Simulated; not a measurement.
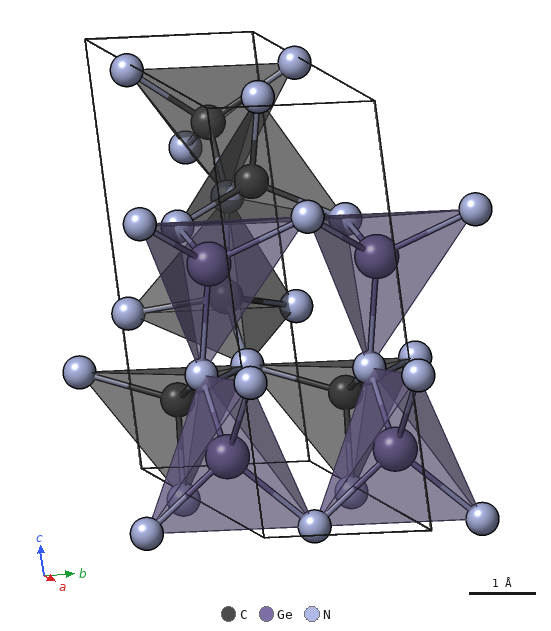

Shown here is a polyhedral view of the crystal, taken slightly off an axis. The edges of the conventional unit cell are marked. Some atoms of the next cells are drawn as well.

GeC2N4, space group Pm (No. 6), a = 6.875 Å, b = 2.645 Å, c = 6.894 Å, α = 90.00°, β = 117.66°, γ = 90.00°. Starting structure: a structure type filled with these elements by a generator (whether the compound takes this form wasn't checked). Earlier steps of the study, as a rule a relaxation of our own, may have changed the cell and positions, so they can lie some per cent off the listed ones. A calculation with the program used it as input.

This one geometry was computed with an electronic-structure code (DFT, plane waves, PAW) at five levels of theory: PBE, PBE0, PBE with spin-orbit coupling, r2SCAN and HSE06. It was relaxed beforehand with r2SCAN.

### Which level gives the highest pressure at this volume, and what does that say about its equilibrium volume?

Highest: PBE (6.3 GPa) and PBE with spin-orbit coupling (6.3 GPa), which points to the largest equilibrium volume. Lowest, with the smallest volume: PBE0 (-4.3 GPa) and HSE06 (-4.2 GPa). Levels within 0.5 GPa of each other can't be told apart.

### How does the band gap change with the level of theory?

PBE: a gap of 2.40 eV, direct; PBE with spin-orbit coupling: a gap of 2.40 eV, direct; r2SCAN: a gap of 2.77 eV, direct; HSE06: a gap of 3.87 eV, direct; PBE0: a gap of 4.64 eV, direct.

### Collect the results in a table.

| level | cutoff (eV) | k-mesh of the run's cell | gap (eV) | pressure (GPa) |
| --- | --- | --- | --- | --- |
| PBE | 420 | 4×10×4 | 2.40 | 6.3 |
| PBE0 | 420 | 4×6×4 | 4.64 | -4.3 |
| PBE with spin-orbit coupling | 420 | 4×10×4 | 2.40 | 6.3 |
| r2SCAN | 500 | 4×10×4 | 2.77 | 0.0 |
| HSE06 | 420 | 4×6×4 | 3.87 | -4.2 |

Gaps are taken on the k-mesh, the band path or extra points of each run.

Timing: 5 timed runs behind this (inputs of 14 atoms) needed 7.4 s to 1.9 min of wall time each (median 17 s), on one NVIDIA H100 GPU, with 2 threads of AMD EPYC 7R13 (Zen 3). For example: PBE band structure, 7.4 s; r2SCAN single point, 11 s; HSE06 single point, 90 s; PBE0 single point, 1.9 min. The times give a sense of scale, and aren't a controlled comparison. The hosts were shared with other jobs. The program was a development build.
